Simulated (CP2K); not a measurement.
**C4H6BCl (SMILES C=C=C(C)BCl), step by step**

Wanted: a geometry optimisation (GFN1-xTB), then the harmonic vibrations of C4H6BCl. 

Program for the calculation: CP2K 2026.2.

2 further runs of the same task are left out: 2 set aside as unsound or not needed.

## (1) The system as given

C4H6BCl has 12 atoms, charge 0, and is taken as a singlet. As SMILES, `C=C=C(C)BCl`. The shape is that of a PBE0-D4/def2-TZVP optimisation. This is one conformer, not always the lowest. The run starts from this shape.

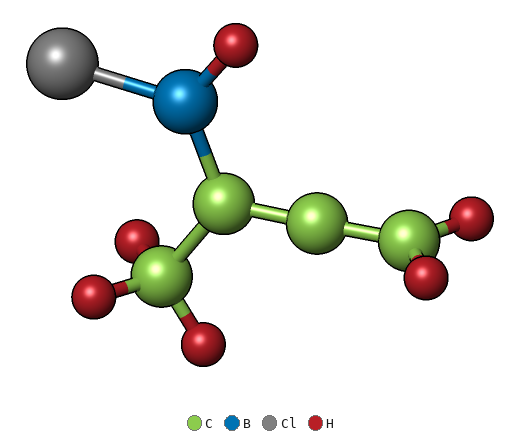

Viewed from a chosen angle; carbon green, boron blue, chlorine grey, hydrogen red.

## (2) A structure relaxation at GFN1-xTB (run 1)

File mol.inp:

```
&GLOBAL
  PROJECT mol
  RUN_TYPE GEO_OPT
  PRINT_LEVEL LOW
&END GLOBAL

&FORCE_EVAL
  METHOD Quickstep
  &DFT
    &QS
      METHOD XTB
      EPS_DEFAULT 1.0E-10
      &XTB
        GFN_TYPE 1
        CHECK_ATOMIC_CHARGES F
      &END XTB
    &END QS
    &POISSON
      PERIODIC NONE
      POISSON_SOLVER ANALYTIC
    &END POISSON
    &SCF
      SCF_GUESS ATOMIC
      EPS_SCF 1.0E-07
      MAX_SCF 150
      &DIAGONALIZATION
        ALGORITHM STANDARD
      &END DIAGONALIZATION
      &MIXING
        METHOD BROYDEN_MIXING
        ALPHA 0.2
        NBUFFER 8
      &END MIXING
    &END SCF
    &PRINT
      &MOMENTS
        PERIODIC F
        REFERENCE COM
        MAX_MOMENT 1
      &END MOMENTS
      &MULLIKEN OFF
      &END MULLIKEN
      &HIRSHFELD OFF
      &END HIRSHFELD
    &END PRINT
  &END DFT
  &SUBSYS
    &CELL
      ABC 19.1 20.8 20.6
      PERIODIC NONE
    &END CELL
    &COORD
      UNIT bohr
      C      1.1489535    -2.6146251    -3.3487837
      C      0.5015333    -1.1476307    -1.4962851
      C     -0.1848152     0.3711422     0.3469537
      C      0.6787896    -0.0164406     3.0311207
      B     -1.9201507     2.5363904    -0.4839589
      Cl    -3.0139242     4.7354647     1.7427054
      H      0.0228657    -4.2558522    -3.8421912
      H      2.8336443    -2.2402703    -4.4561632
      H      1.6990528     1.6470853     3.7049970
      H      1.9061667    -1.6614472     3.2030858
      H     -0.9461859    -0.2670183     4.2798517
      H     -2.5800431     2.8090779    -2.6170817
    &END COORD
    &TOPOLOGY
      &CENTER_COORDINATES
      &END CENTER_COORDINATES
    &END TOPOLOGY
  &END SUBSYS
&END FORCE_EVAL

&MOTION
  &GEO_OPT
    OPTIMIZER BFGS
    MAX_ITER 100
    MAX_FORCE 1.0E-04
    RMS_FORCE 6.7E-05
  &END GEO_OPT
  &PRINT
    &TRAJECTORY
      &EACH
        GEO_OPT 1
      &END EACH
    &END TRAJECTORY
    &FORCES ON
      &EACH
        GEO_OPT 1
      &END EACH
    &END FORCES
    &RESTART OFF
    &END RESTART
    &RESTART_HISTORY OFF
    &END RESTART_HISTORY
  &END PRINT
&END MOTION
```

Launch:

```bash
$ OMP_NUM_THREADS=1 cp2k.psmp -i mol.inp -o mol.out
```

What it wrote:

```text
CP2K| version string:                                       CP2K version 2026.2
 CP2K| Input file name                                                   mol.inp

 GLOBAL| Basis set file name                                           BASIS_SET
 GLOBAL| Potential file name                                           POTENTIAL
 GLOBAL| Coordinate file name                                      __STD_INPUT__
 GLOBAL| Method name                                                        CP2K
 GLOBAL| Project name                                                        mol
 GLOBAL| Run type                                                        GEO_OPT
 GLOBAL| FFT library                                                       FFTW3
 GLOBAL| Diagonalization library                                       ScaLAPACK
 GLOBAL| Global print level                                                  LOW
 GLOBAL| Total number of message passing processes                             1
 GLOBAL| Number of threads for this process                                    1
 GLOBAL| CPU model name                                                  UNKNOWN

 GENERATE|  Preliminary Number of Bonds generated:                             0
 GENERATE|  Achieved consistency in connectivity generation.

 TOTAL NUMBERS AND MAXIMUM NUMBERS

  Total number of            - Atomic kinds:                                   4
                             - Atoms:                                         12
                             - Shell sets:                                    25
                             - Shells:                                        25
                             - Primitive Cartesian functions:                174
                             - Cartesian basis functions:                     42
                             - Spherical basis functions:                     41

  Maximum angular momentum of the orbital basis functions:                     2

 SCF PARAMETERS         Density guess:                                    ATOMIC
                        --------------------------------------------------------
                        max_scf:                                             150
                        max_scf_history:                                       0
                        max_diis:                                              4
                        --------------------------------------------------------
                        eps_scf:                                        1.00E-07
                        eps_scf_history:                                0.00E+00
                        eps_diis:                                       1.00E-01
                        eps_eigval:                                     1.00E-05
                        --------------------------------------------------------
                        level_shift [a.u.]:                             0.000000
                        --------------------------------------------------------
                        Mixing method:                            BROYDEN_MIXING
                                                charge density mixing in g-space
                        --------------------------------------------------------
                        No outer SCF

 BFGS| Use rational function optimization for step estimation:                NO
 BFGS| Use model Hessian for initial guess:                                  YES
 BFGS| Restart Hessian:                                                       NO
 BFGS| Trust radius:                                                       0.472

 *******************************************************************************
 ***                     STARTING GEOMETRY OPTIMIZATION                      ***
 ***                                   BFGS                                  ***
 *******************************************************************************

 Extrapolation method: initial_guess

 Number of electrons:                                                         32
 Number of occupied orbitals:                                                 16
 Number of molecular orbitals:                                                16

 Number of orbital functions:                                                 41
 Number of independent orbital functions:                                     41

 SCF WAVEFUNCTION OPTIMIZATION

  Step     Update method      Time    Convergence         Total energy    Change
  ------------------------------------------------------------------------------
     1 NoMix/Diag. 0.20E+00    0.0     0.17618690       -17.2999263278 -1.73E+01
     2 Mixing/Diag.0.20E+00    0.0     0.19615165       -17.2876658190  1.23E-02
     3 Broy./Diag. 0.20E+00    0.0     0.24841083       -17.2901214980 -2.46E-03
     4 Broy./Diag. 0.20E+00    0.0     0.09885238       -17.2409590172  4.92E-02
     5 Broy./Diag. 0.20E+00    0.0     0.22491979       -17.2345207055  6.44E-03
     6 Broy./Diag. 0.20E+00    0.0     0.02721555       -17.3000306407 -6.55E-02
     7 Broy./Diag. 0.20E+00    0.0     0.06655763       -17.3025415852 -2.51E-03
     8 Broy./Diag. 0.20E+00    0.0     0.01615154       -17.3044974185 -1.96E-03
[... 39 lines left out ...]
 TB_DIPOLE| Dipole type                                             non-periodic
[... 63 lines left out ...]
  Core Hamiltonian energy:                                    -17.56205674367676
[... 10 lines left out ...]
 TB_DIPOLE| Moment [a.u.]           0.35260525      -0.56734664      -0.24970018
[... 26 lines left out ...]
 OPT| Convergence limit for maximum gradient                        0.0001000000
[... 55 lines left out ...]
  Electronic energy:                                            0.00352748096821
[... 10 lines left out ...]
 TB_DIPOLE| Derivative [a.u.]       0.00000000       0.00000000       0.00000000
[... 28 lines left out ...]
 OPT| Convergence limit for RMS gradient                            0.0000670000
[... 52 lines left out ...]
  Dispersion energy:                                           -0.00459231088073
[... 25 lines left out ...]
 OPT| Convergence limit for maximum step size                       0.0030000000
[... 31 lines left out ...]
  Step     Update method      Time    Convergence         Total energy    Change
[... 38 lines left out ...]
 TB_DIPOLE| Dipole type                                             non-periodic
[... 24 lines left out ...]
 OPT| Convergence limit for RMS step size                           0.0015000000
[... 56 lines left out ...]
  Core Hamiltonian energy:                                    -17.56265021451768
[... 10 lines left out ...]
 TB_DIPOLE| Moment [a.u.]           0.33385587      -0.54185397      -0.25111877
[... 26 lines left out ...]
 OPT| Convergence limit for maximum gradient                        0.0001000000
[... 45 lines left out ...]
  Electronic energy:                                            0.00345645208760
[... 10 lines left out ...]
 TB_DIPOLE| Derivative [a.u.]       0.00000000       0.00000000       0.00000000
[... 28 lines left out ...]
 OPT| Convergence limit for RMS gradient                            0.0000670000
[... 52 lines left out ...]
  Dispersion energy:                                           -0.00459182124160
[... 25 lines left out ...]
 OPT| Convergence limit for maximum step size                       0.0030000000
[... 31 lines left out ...]
  Step     Update method      Time    Convergence         Total energy    Change
[... 33 lines left out ...]
 TB_DIPOLE| Dipole type                                             non-periodic
[... 24 lines left out ...]
 OPT| Convergence limit for RMS step size                           0.0015000000
[... 54 lines left out ...]
  Core Hamiltonian energy:                                    -17.56283162811898
[... 10 lines left out ...]
 TB_DIPOLE| Moment [a.u.]           0.33540492      -0.54993841      -0.27048199
[... 26 lines left out ...]
 OPT| Convergence limit for maximum gradient                        0.0001000000
[... 45 lines left out ...]
  Electronic energy:                                            0.00350347595623
[... 10 lines left out ...]
 TB_DIPOLE| Derivative [a.u.]       0.00000000       0.00000000       0.00000000
[... 28 lines left out ...]
 OPT| Convergence limit for RMS gradient                            0.0000670000
[... 43 lines left out ...]
  Dispersion energy:                                           -0.00459415086187
[... 25 lines left out ...]
 OPT| Convergence limit for maximum step size                       0.0030000000
[... 31 lines left out ...]
  Step     Update method      Time    Convergence         Total energy    Change
[... 30 lines left out ...]
 TB_DIPOLE| Dipole type                                             non-periodic
[... 24 lines left out ...]
 OPT| Convergence limit for RMS step size                           0.0015000000
[... 54 lines left out ...]
  Core Hamiltonian energy:                                    -17.56283936767857
[... 10 lines left out ...]
 TB_DIPOLE| Moment [a.u.]           0.33702794      -0.55259710      -0.27159973
[... 26 lines left out ...]
 OPT| Convergence limit for maximum gradient                        0.0001000000
[... 49 lines left out ...]
  Electronic energy:                                            0.00348759822922
[... 10 lines left out ...]
 TB_DIPOLE| Derivative [a.u.]       0.00000000       0.00000000       0.00000000
[... 4 lines left out ...]
 OPT| Step number                                                             14
 OPT| Optimization method                                                   BFGS
 OPT| Total energy [hartree]                                      -17.3090083019
 OPT| Effective energy change [hartree]                            -0.0000001563
 OPT| Predicted energy change [hartree]                            -0.0000001370
 OPT| Scaling factor                                                0.0000000000
 OPT| Step size                                                     0.0023655051
 OPT| Trust radius                                                  0.4724315332
 OPT| Decrease in energy                                                     YES
 OPT| Used time [s]                                                        0.037
 OPT|
 OPT| Maximum step size                                             0.0023655051
 OPT| Convergence limit for maximum step size                       0.0030000000
 OPT| Maximum step size is converged                                         YES
 OPT|
 OPT| RMS step size                                                 0.0005450098
 OPT| Convergence limit for RMS step size                           0.0015000000
 OPT| RMS step size is converged                                             YES
 OPT|
 OPT| Maximum gradient                                              0.0000298245
 OPT| Convergence limit for maximum gradient                        0.0001000000
 OPT| Maximum gradient is converged                                          YES
 OPT|
 OPT| RMS gradient                                                  0.0000129924
 OPT| Convergence limit for RMS gradient                            0.0000670000
 OPT| RMS gradient is converged                                              YES
 OPT| **************************************************************************
 OPT| Estimated peak process memory after this step [MiB]                    153

 *******************************************************************************
 ***                    GEOMETRY OPTIMIZATION COMPLETED                      ***
 *******************************************************************************

 write_final_structure: Optimization converged, writing XYZ file gladly:
  mol-FINAL-1_14.xyz

 write_final_structure: Optimization converged, writing CIF file gladly:
  mol-FINAL-1_14.cif

 write_final_structure: Done!

                    Reevaluating energy at the minimum

 Extrapolation method: ASPC

 Number of electrons:                                                         32
 Number of occupied orbitals:                                                 16
 Number of molecular orbitals:                                                16

 Number of orbital functions:                                                 41
 Number of independent orbital functions:                                     41

 SCF WAVEFUNCTION OPTIMIZATION

  Step     Update method      Time    Convergence         Total energy    Change
  ------------------------------------------------------------------------------
     1 NoMix/Diag. 0.20E+00    0.0     0.00017966       -17.3090082504 -1.73E+01
     2 Mixing/Diag.0.20E+00    0.0     0.08882984       -17.3102614226 -1.25E-03
     3 Broy./Diag. 0.20E+00    0.0     0.08639778       -17.3115311980 -1.27E-03
     4 Broy./Diag. 0.20E+00    0.0     0.00179835       -17.3092894905  2.24E-03
     5 Broy./Diag. 0.20E+00    0.0     0.00030901       -17.3091378753  1.52E-04
     6 Broy./Diag. 0.20E+00    0.0     0.00095853       -17.3091011991  3.67E-05
     7 Broy./Diag. 0.20E+00    0.0     0.00006629       -17.3090126462  8.86E-05
     8 Broy./Diag. 0.20E+00    0.0     0.00019485       -17.3090100385  2.61E-06
     9 Broy./Diag. 0.20E+00    0.0     0.00000696       -17.3090096423  3.96E-07
    10 Broy./Diag. 0.20E+00    0.0     0.00003619       -17.3090085617  1.08E-06
    11 Broy./Diag. 0.20E+00    0.0     0.00000093       -17.3090084505  1.11E-07
    12 Broy./Diag. 0.20E+00    0.0     0.00001067       -17.3090082529  1.98E-07
    13 Broy./Diag. 0.20E+00    0.0     0.00000012       -17.3090082731 -2.01E-08
    14 Broy./Diag. 0.20E+00    0.0     0.00000252       -17.3090083108 -3.77E-08
    15 Broy./Diag. 0.20E+00    0.0     0.00000049       -17.3090083838 -7.31E-08
    16 Broy./Diag. 0.20E+00    0.0     0.00000094       -17.3090082968  8.70E-08
    17 Broy./Diag. 0.20E+00    0.0     0.00000010       -17.3090082242  7.27E-08

  *** SCF run converged in    17 steps ***

  Core Hamiltonian energy:                                    -17.56278060302190
  Repulsive potential energy:                                   0.25424983506923
  Electronic energy:                                            0.00348762729917
  DFTB3 3rd order energy:                                       0.00062687025926
  Dispersion energy:                                           -0.00459195378055
  Correction for halogen bonding:                               0.00000000000000

  Total energy:                                               -17.30900822417479

 TB_DIPOLE| Dipole type                                             non-periodic
 TB_DIPOLE| Ref. Point [Bohr]      17.17104687      20.90268705      20.00008143
 TB_DIPOLE| Moment [a.u.]           0.33677492      -0.55216239      -0.27126241
 TB_DIPOLE| Moment [Debye]          0.85599638      -1.40345666      -0.68948021
 TB_DIPOLE| Derivative [a.u.]       0.00000000       0.00000000       0.00000000

 ENERGY| Total FORCE_EVAL ( QS ) energy [hartree]            -17.309008224174789

 MEMORY| Estimated peak process memory [MiB]                                 153

 -------------------------------------------------------------------------------
 -                                                                             -
 -                                T I M I N G                                  -
 -                                                                             -
 -------------------------------------------------------------------------------
 SUBROUTINE                       CALLS  ASD         SELF TIME        TOTAL TIME
                                MAXIMUM       AVERAGE  MAXIMUM  AVERAGE  MAXIMUM
 CP2K                                 1  1.0    0.004    0.004    0.705    0.705
 cp_geo_opt                           1  2.0    0.000    0.000    0.623    0.623
 geoopt_bfgs                          1  3.0    0.003    0.003    0.623    0.623
 cp_eval_at                          16  4.0    0.002    0.002    0.607    0.607
 qs_forces                           15  5.0    0.001    0.001    0.576    0.576
 qs_energies                         16  5.9    0.001    0.001    0.566    0.566
 scf_env_do_scf                      16  6.9    0.001    0.001    0.477    0.477
 scf_env_do_scf_inner_loop          347  8.0    0.016    0.016    0.477    0.477
 qs_scf_new_mos                     347  9.0    0.003    0.003    0.341    0.341
 cp_dbcsr_plus_fm_fm_t              378 10.9    0.003    0.003    0.186    0.186
 calculate_dm_sparse                363 10.0    0.001    0.001    0.179    0.179
 dbcsr_multiply_generic             428 11.9    0.012    0.012    0.164    0.164
 eigensolver                        348 10.0    0.021    0.021    0.110    0.110
 qs_ks_update_qs_env                347  9.0    0.001    0.001    0.087    0.087
 rebuild_ks_matrix                  362  9.8    0.001    0.001    0.081    0.081
 -------------------------------------------------------------------------------

 -------------------------------------------------------------------------------
```

Wall time 0.97 s (1 thread of Arm Neoverse V1, shared host).

The path in brief:

```
step  energy from the first frame kept (eV)  largest force (eV/Å)
   1                                 0.0000                0.1940
   2                                -0.0024                0.0539
   3                                -0.0034                0.0517
   4                                -0.0058                0.0909
   5                                -0.0073                0.0911
   6                                -0.0085                0.0597
   7                                -0.0088                0.0243
   8                                -0.0090                0.0167
   9                                -0.0092                0.0354
  10                                -0.0095                0.0529
  11                                -0.0097                0.0497
  12                                -0.0099                0.0248
  13                                -0.0100                0.0059
  14                                -0.0100                0.0019
  15                                -0.0100                0.0019
```

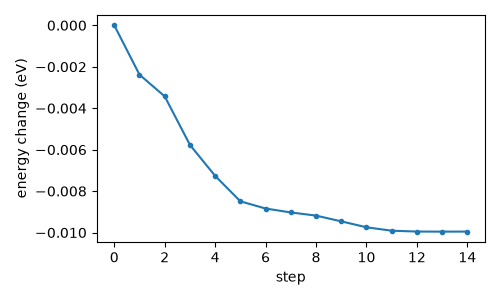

Energy along the run.

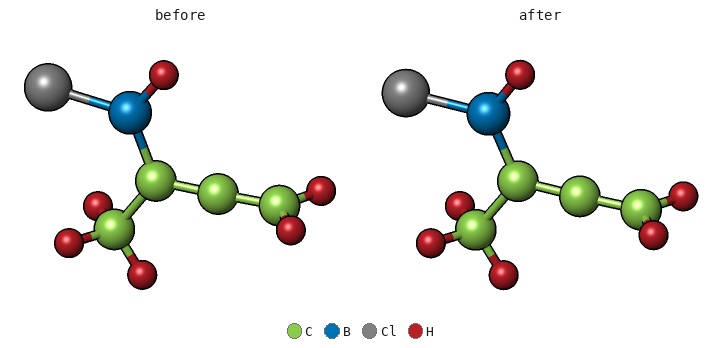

Before and after, at one scale.

After the run. Bond lengths: C1–C2 1.296 Å, C2–C3 1.314 Å, C3–C4 1.517 Å, C3–B5 1.536 Å, B5–Cl6 1.751 Å, C1–H7 1.083 Å, C1–H8 1.083 Å, C4–H9 1.091 Å, C4–H10 1.089 Å, C4–H11 1.091 Å, B5–H12 1.185 Å. Some angles: C1–C2–C3 178.5°, C2–C3–C4 120.4°, C2–C3–B5 119.3°, C4–C3–B5 120.3°, C3–B5–Cl6 119.6°, C2–C1–H7 122.3°, C2–C1–H8 122.3°, C3–C4–H9 109.7°, C3–C4–H10 111.3°, C3–C4–H11 109.7°.

[end of part 1 of 2]
